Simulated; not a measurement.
# Relaxation around Bi on the Si site in SiC

Bi on the Si site in SiC, a crystal with space group F4̄3m: charge state −1, in a supercell of 54 atoms whose total spin moment was set to 2 μB. The atoms were relaxed with r²SCAN.

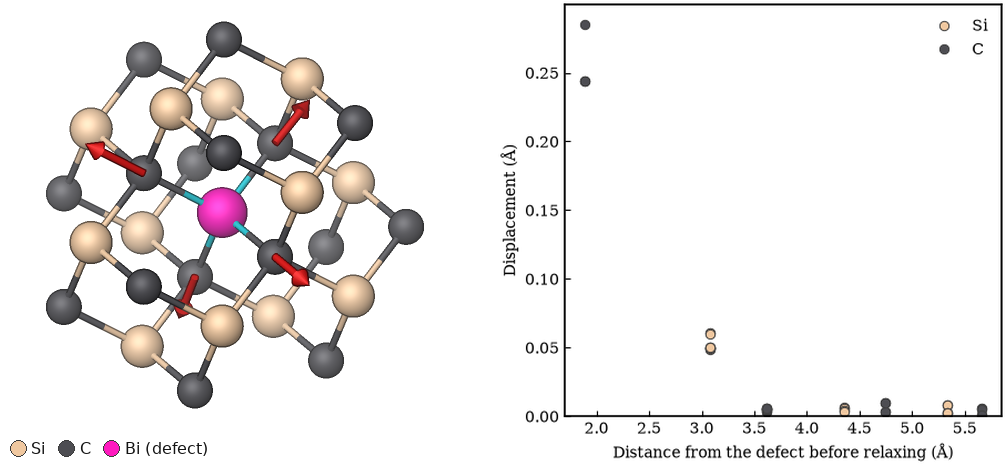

Left: the surroundings of the defect before relaxing, with arrows 5 times as long as the displacements. Right: how far each other atom moves.

The nearest neighbours of the Bi atom are four C. Their distance from it grows from 1.89 to 2.14 Å on average. The largest displacement of another atom is 0.29 Å; beyond 4.6 Å, half the shortest distance between a defect and its periodic image, no atom moves by more than 0.01 Å.

Run time: 14 min on 4 threads of Arm Neoverse N1, shared host (relaxation of atoms, r2SCAN, spin-polarised, Si26BiC27, 54 atoms, charge -1, k-mesh 2×2×2, cutoff 500 eV).
